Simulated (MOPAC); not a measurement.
# Run report: C₂H₃NSSe, energy and gradient calculation

System: C₂H₃NSSe, SMILES N#CSC[SeH].
Method: PM6, closed shell (MOPAC 23.2.5).

The geometry comes from this level: GFN2-xTB.

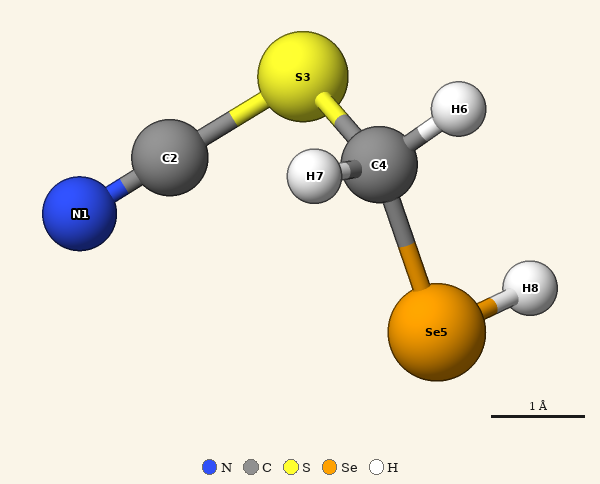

**Figure 1.** The input geometry (ball-and-stick view, seen at a tilt; atoms are numbered from 1 in the order of the input). Bond lengths as drawn: C–H 1.09 Å, C–N 1.15 Å, C–S 1.68 to 1.83 Å, C–Se 1.97 Å and H–Se 1.45 Å.

### The input (calc.mop)
```
PM6 1SCF BONDS GRADIENTS DISP AUX(PRECISION=6) THREADS=1
C2H3NSSe, PM6

N     -0.402010 1    -1.991570 1     2.008130 1
C     -0.743100 1    -1.476390 1     1.044110 1
S     -1.230040 1    -0.692880 1    -0.358640 1
C     -0.167720 1     0.788010 1    -0.184330 1
Se     1.757110 1     0.494090 1    -0.514590 1
H     -0.546940 1     1.512860 1    -0.902870 1
H     -0.257910 1     1.172510 1     0.830980 1
H      1.590610 1     0.193360 1    -1.922780 1
```

Run as:
```bash
mopac calc.mop
```

### What the program printed
```
MOPAC v23.2.5
PM6 CALCULATION RESULTS

 *  PM6        - The PM6 Hamiltonian to be used
 *  1SCF       - DO 1 SCF AND THEN STOP
 *  THREADS=1  - MULTI-THREADING NOT USED
 *  AUX        - OUTPUT AUXILIARY INFORMATION
 *  GRADIENTS  - ALL GRADIENTS TO BE PRINTED
 *  DISP       - PRINT DISPERSION AND HYDROGEN BOND ENERGIES
 *  BONDS      - FINAL BOND-ORDER MATRIX TO BE PRINTED
PM6 1SCF BONDS GRADIENTS DISP AUX(PRECISION=6) THREADS=1
 C2H3NSSe, PM6

   ATOM   CHEMICAL          X               Y               Z
  NUMBER   SYMBOL      (ANGSTROMS)     (ANGSTROMS)     (ANGSTROMS)

     1       N         -0.40201000  *  -1.99157000  *   2.00813000  *
     2       C         -0.74310000  *  -1.47639000  *   1.04411000  *
     3       S         -1.23004000  *  -0.69288000  *  -0.35864000  *
     4       C         -0.16772000  *   0.78801000  *  -0.18433000  *
     5      Se          1.75711000  *   0.49409000  *  -0.51459000  *
     6       H         -0.54694000  *   1.51286000  *  -0.90287000  *
     7       H         -0.25791000  *   1.17251000  *   0.83098000  *
     8       H          1.59061000  *   0.19336000  *  -1.92278000  *

          CARTESIAN COORDINATES

    NO.       ATOM           X           Y           Z

     1         N         -0.4020     -1.9916      2.0081
     2         C         -0.7431     -1.4764      1.0441
     3         S         -1.2300     -0.6929     -0.3586
     4         C         -0.1677      0.7880     -0.1843
     5        Se          1.7571      0.4941     -0.5146
     6         H         -0.5469      1.5129     -0.9029
     7         H         -0.2579      1.1725      0.8310
     8         H          1.5906      0.1934     -1.9228

           Empirical Formula: C2 H3 N S Se  =     8 atoms

      MOLECULAR POINT GROUP   :   C1

      RHF CALCULATION, NO. OF DOUBLY OCCUPIED LEVELS = 14

 -------------------------------------------------------------------------------
 PM6 1SCF BONDS GRADIENTS DISP AUX(PRECISION=6) THREADS=1
 C2H3NSSe, PM6

     1SCF WAS SPECIFIED, SO BFGS WAS NOT USED
     SCF FIELD WAS ACHIEVED

                              PM6 CALCULATION

          FINAL HEAT OF FORMATION =         51.89335 KCAL/MOL =     217.12176 KJ/MOL

          TOTAL ENERGY            =     -17977.90624 KCAL/MOL = ELECTRONIC ENERGY + CORE-CORE REPULSION
          ENERGY OF ATOMS         =      18029.79959 KCAL/MOL
                              SUM =         51.89335 KCAL/MOL
          DISPERSION ENERGY       =          0.00000 KCAL/MOL
                              SUM =         51.89335 KCAL/MOL = FINAL HEAT OF FORMATION

          TOTAL ENERGY            =       -779.59580 EV
          ELECTRONIC ENERGY       =      -2448.54712 EV
          CORE-CORE REPULSION     =       1668.95132 EV
          COSMO AREA              =        134.71 SQUARE ANGSTROMS
          COSMO VOLUME            =        126.88 CUBIC ANGSTROMS

          GRADIENT NORM           =         51.53282          =       18.21960 PER ATOM
          IONIZATION POTENTIAL    =          8.961500 EV
          HOMO LUMO ENERGIES (EV) =         -8.962 -0.689
          NO. OF FILLED LEVELS    =         14
          MOLECULAR WEIGHT        =        152.0724         POINT GROUP:  C1

          MOLECULAR DIMENSIONS (Angstroms)

            Atom       Atom       Distance
            H     8    N     1     4.91899
            S     3   Se     5     2.62480
            H     8    H     7     2.37373

          SCF CALCULATIONS        =          1

          WALL-CLOCK TIME         =      0.016 SECONDS
          COMPUTATION TIME        =      0.016 SECONDS

          LARGEST ATOMIC GRADIENTS

          Atom     Label                     Cartesian Gradients           Cartesian Coordinates       |Gradient|
                                           X          Y          Z        X          Y          Z

             1       N                  -7.044     15.387    -24.521   -0.40201   -1.99157    2.00813     29.794
             4       C                 -14.547     17.585     12.686   -0.16772    0.78801   -0.18433     26.111
             5      Se                  -5.774     -7.994    -13.202    1.75711    0.49409   -0.51459     16.478
             2       C                   5.175     -5.591     14.065   -0.74310   -1.47639    1.04411     15.996
             3       S                  11.278     -4.714      5.484   -1.23004   -0.69288   -0.35864     13.398
             6       H                   6.746     -8.936      2.709   -0.54694    1.51286   -0.90287     11.519
             7       H                   2.096     -7.987     -7.700   -0.25791    1.17251    0.83098     11.290
             8       H                   2.070      2.250     10.478    1.59061    0.19336   -1.92278     10.915

       FINAL  POINT  AND  DERIVATIVES

   PARAMETER     ATOM    TYPE            VALUE        GRADIENT
      1          1  N    CARTESIAN X    -0.402010     -7.043914  KCAL/ANGSTROM
      2          1  N    CARTESIAN Y    -1.991570     15.386967  KCAL/ANGSTROM
      3          1  N    CARTESIAN Z     2.008130    -24.521246  KCAL/ANGSTROM
      4          2  C    CARTESIAN X    -0.743100      5.174725  KCAL/ANGSTROM
      5          2  C    CARTESIAN Y    -1.476390     -5.591157  KCAL/ANGSTROM
      6          2  C    CARTESIAN Z     1.044110     14.064895  KCAL/ANGSTROM
      7          3  S    CARTESIAN X    -1.230040     11.278285  KCAL/ANGSTROM
      8          3  S    CARTESIAN Y    -0.692880     -4.713990  KCAL/ANGSTROM
      9          3  S    CARTESIAN Z    -0.358640      5.483762  KCAL/ANGSTROM
     10          4  C    CARTESIAN X    -0.167720    -14.546937  KCAL/ANGSTROM
     11          4  C    CARTESIAN Y     0.788010     17.584722  KCAL/ANGSTROM
     12          4  C    CARTESIAN Z    -0.184330     12.686390  KCAL/ANGSTROM
     13          5 Se    CARTESIAN X     1.757110     -5.773536  KCAL/ANGSTROM
     14          5 Se    CARTESIAN Y     0.494090     -7.994024  KCAL/ANGSTROM
     15          5 Se    CARTESIAN Z    -0.514590    -13.201814  KCAL/ANGSTROM
     16          6  H    CARTESIAN X    -0.546940      6.745576  KCAL/ANGSTROM
     17          6  H    CARTESIAN Y     1.512860     -8.936063  KCAL/ANGSTROM
     18          6  H    CARTESIAN Z    -0.902870      2.709379  KCAL/ANGSTROM
     19          7  H    CARTESIAN X    -0.257910      2.096092  KCAL/ANGSTROM
     20          7  H    CARTESIAN Y     1.172510     -7.986502  KCAL/ANGSTROM
     21          7  H    CARTESIAN Z     0.830980     -7.699786  KCAL/ANGSTROM
     22          8  H    CARTESIAN X     1.590610      2.069709  KCAL/ANGSTROM
     23          8  H    CARTESIAN Y     0.193360      2.250047  KCAL/ANGSTROM
     24          8  H    CARTESIAN Z    -1.922780     10.478419  KCAL/ANGSTROM

   ATOM   CHEMICAL          X               Y               Z
  NUMBER   SYMBOL      (ANGSTROMS)     (ANGSTROMS)     (ANGSTROMS)

     1       N         -0.40201000  *  -1.99157000  *   2.00813000  *
     2       C         -0.74310000  *  -1.47639000  *   1.04411000  *
     3       S         -1.23004000  *  -0.69288000  *  -0.35864000  *
     4       C         -0.16772000  *   0.78801000  *  -0.18433000  *
     5      Se          1.75711000  *   0.49409000  *  -0.51459000  *
     6       H         -0.54694000  *   1.51286000  *  -0.90287000  *
     7       H         -0.25791000  *   1.17251000  *   0.83098000  *
     8       H          1.59061000  *   0.19336000  *  -1.92278000  *

                             CARTESIAN COORDINATES

   1    N       -0.402010000    -1.991570000     2.008130000
   2    C       -0.743100000    -1.476390000     1.044110000
   3    S       -1.230040000    -0.692880000    -0.358640000
   4    C       -0.167720000     0.788010000    -0.184330000
   5   Se        1.757110000     0.494090000    -0.514590000
   6    H       -0.546940000     1.512860000    -0.902870000
   7    H       -0.257910000     1.172510000     0.830980000
   8    H        1.590610000     0.193360000    -1.922780000

           Empirical Formula: C2 H3 N S Se  =     8 atoms

      MOLECULAR POINT GROUP   :   C1

                  EIGENVALUES
 -32.22931 -29.95200 -24.41859 -22.19865 -17.53063 -15.78939 -14.81569 -14.56530
 -13.49784 -13.42562 -13.00098 -11.76124  -9.59519  -8.96150  -0.68867  -0.48366
  -0.34757   0.71542   0.86741   1.65076   1.76633   1.90415   2.08136   2.14246
   2.45756   4.56054   5.11532   5.32052

              NET ATOMIC CHARGES AND DIPOLE CONTRIBUTIONS

  ATOM NO.   TYPE          CHARGE      No. of ELECS.   s-Pop       p-Pop       d-Pop
    1          N          -0.142975        5.1430     1.79759     3.34539
    2          C          -0.035673        4.0357     1.15483     2.88084
    3          S           0.129552        5.8704     1.92302     3.81780     0.12963
    4          C          -0.434852        4.4349     1.12187     3.31298
    5         Se           0.006761        5.9932     1.98569     4.00754
    6          H           0.189299        0.8107     0.81070
    7          H           0.197919        0.8021     0.80208
    8          H           0.089969        0.9100     0.91003
 DIPOLE           X         Y         Z       TOTAL
 POINT-CHG.    -0.010     2.133    -2.275     3.119
 HYBRID        -0.327     0.280    -0.704     0.826
 SUM           -0.337     2.414    -2.979     3.849

          ATOMIC ORBITAL ELECTRON POPULATIONS

     Atom    s        px        py        pz      x^2-y^2     xz        z^2       yz        xy
    1  N   1.79759   1.08046   1.08528   1.17965
    2  C   1.15483   0.95589   0.96846   0.95648
    3  S   1.92302   1.50715   1.12626   1.18438   0.01520   0.01284   0.02962   0.03706   0.03490
    4  C   1.12187   1.05679   1.05206   1.20413
    5 Se   1.98569   0.92651   1.93223   1.14881
    6  H   0.81070
    7  H   0.80208
    8  H   0.91003

          BONDING CONTRIBUTION OF EACH M.O.

  1.4764  1.0591  1.2741  0.7556  1.4080  1.7286  1.6637  1.7906  1.9127  1.7842
  1.2751  1.2860  0.4341  0.1618 -1.0263 -1.7496 -1.5906 -1.4578 -1.2245 -1.3164
 -0.5808 -0.6723 -0.7337 -0.6598 -1.2121 -1.9204 -1.9067 -1.9588

            (VALENCIES)   BOND ORDERS

     1  N     (3.028)     2  C 2.903     3  S 0.103     4  C 0.019

     2  C     (3.951)     1  N 2.903     3  S 1.038

     3  S     (2.181)     2  C 1.038     4  C 0.998     1  N 0.103     5 Se 0.029

     4  C     (3.921)     3  S 0.998     5 Se 0.997     7  H 0.949     6  H 0.949     1  N 0.019

     5 Se     (2.013)     4  C 0.997     8  H 0.983     3  S 0.029

     6  H     (0.964)     4  C 0.949

     7  H     (0.961)     4  C 0.949

     8  H     (0.992)     5 Se 0.983

 *                    *
 * JOB ENDED NORMALLY *
 *                    *

 TOTAL JOB TIME:             0.03 SECONDS

 == MOPAC DONE ==
```

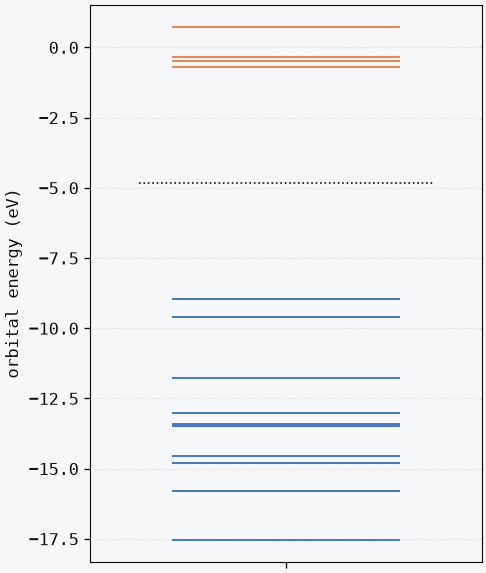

**Figure 2.** Orbital energies near the frontier; the dotted line parts filled from empty levels, and levels within 0.02 eV of each other stand side by side. Highest filled −8.96 eV, lowest empty −0.69 eV, 8.27 eV apart.

### Key numbers

```csv
quantity,value
outcome,converged
total energy,−28.649617 hartree
dispersion energy,0.000000 hartree
heat of formation,51.89 kcal/mol
basis functions,28
largest force,1.292 eV/Å
HOMO,−8.96 eV
LUMO,−0.69 eV
dipole moment,3.85 D
hardware,"1 thread of Arm Neoverse N1, 60 GiB of memory available, shared host"
peak memory,0.071 GiB
```

MOPAC's energies along a path are heats of formation.
